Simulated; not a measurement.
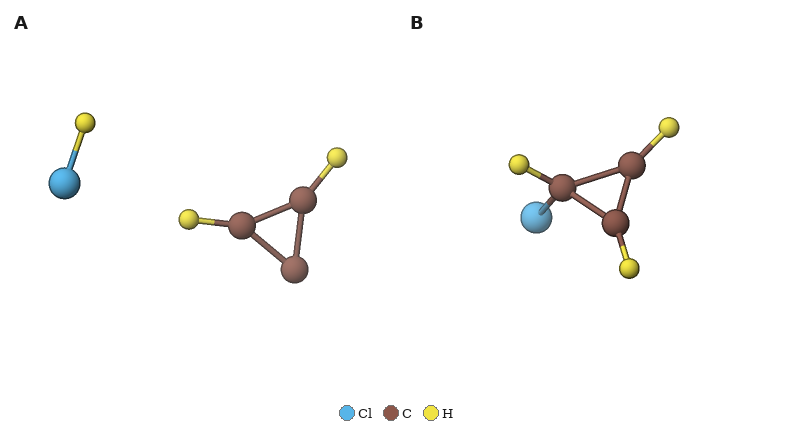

2 stationary structures of one formula. Geometries: PBE-D4/def2-SVP. Electronic energies: PBE-D4/def2-SVP, without zero-point energy. No frequency run is at hand to confirm each as a minimum. Each is one conformer, not always the lowest.

Question: Rank them by energy, lowest first.

Answer: B is lowest (Cs); A lies 210.4 kJ/mol above it.

Of two timed runs behind this (inputs of 7 atoms), the shorter took 12 s of wall time and the longer 43 s, on 2 threads of Arm Neoverse V1. The hosts were shared, so the times are rough. The program was a development build.
